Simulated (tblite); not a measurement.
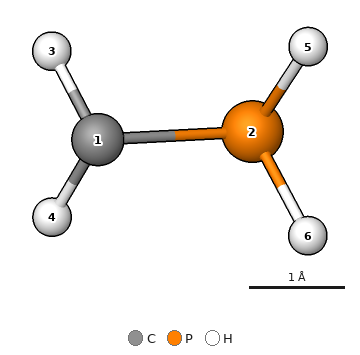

**Figure 1.** The structure as given in the input (ball-and-stick view, seen at a tilt; atoms are numbered from 1 in the order of the input).

## Frequency calculation, with input and output: CH4P (charge −1)

System: CH4P, charge −1, SMILES [CH2-]P.
Method: GFN2-xTB harmonic vibrations, gas phase (tblite 0.8.0).

### Input
```
{"job": {"kind": "ir", "xc": "GFN2-xTB", "basis": "xTB"}, "charge": -1, "multiplicity": 1}
C      1.099740    -0.041365    -0.394504
P     -0.575683     0.027747     0.177418
H      1.640380     0.603593     0.344264
H      1.414302    -1.079016    -0.114756
H     -0.947114     1.270857    -0.383135
H     -1.198780    -0.652140    -0.892673
```

The first line tells a small driver script what to run in tblite; the rest is the geometry in Å.

Machine: 1 CPU thread, shared host.

Launch command:
```bash
OMP_NUM_THREADS=1 python <driver script> task.json out
```

### What the program printed
```
mode    cm-1     km/mol
  1     241.6     14.22
  2     769.7      0.06
  3     809.1     74.75
  4     853.5      8.52
  5    1032.8     31.09
  6    1095.4      0.01
  7    1130.9     19.56
  8    1474.1     30.06
  9    2027.1    523.36
 10    2129.0    579.06
 11    2617.4    284.45
 12    2658.6    294.84
ZPE 100.720  H(298)-E 112.769  G(298)-E 37.167 kJ/mol  S 253.57 J/(mol K)
```

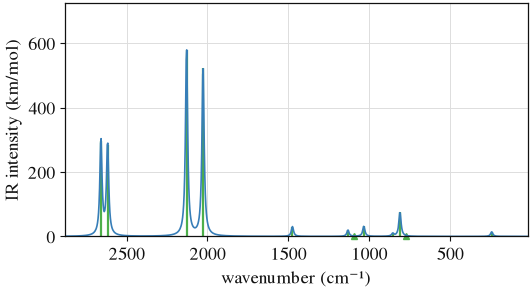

**Figure 2.** Harmonic infrared spectrum, unscaled: sticks (degenerate modes added up, dark ones marked on the axis) with a Lorentzian envelope of 16 cm⁻¹ full width, scaled to the tallest stick. 12 modes from 242 to 2659 cm⁻¹, none imaginary. The strongest line is at 2129 cm⁻¹ (579 km/mol). All modes, in cm⁻¹ (km/mol): 242 (14.2), 770 (0.1), 809 (75), 854 (8.5), 1033 (31), 1095 (0.0), 1131 (19.6), 1474 (30), 2027 (523), 2129 (579), 2617 (284), 2659 (295).

### Summary

| quantity | value |
| --- | --- |
| outcome | converged |
| total energy | −185.5661 eV |
| zero-point energy | 24.0730 kcal/mol |
| peak memory | 0.43 GiB |

The GFN2-xTB harmonic vibrations run behind this (6 atoms in its input) took 0.15 s on one thread of Arm Neoverse N1. The machine was shared, so the time is rough.
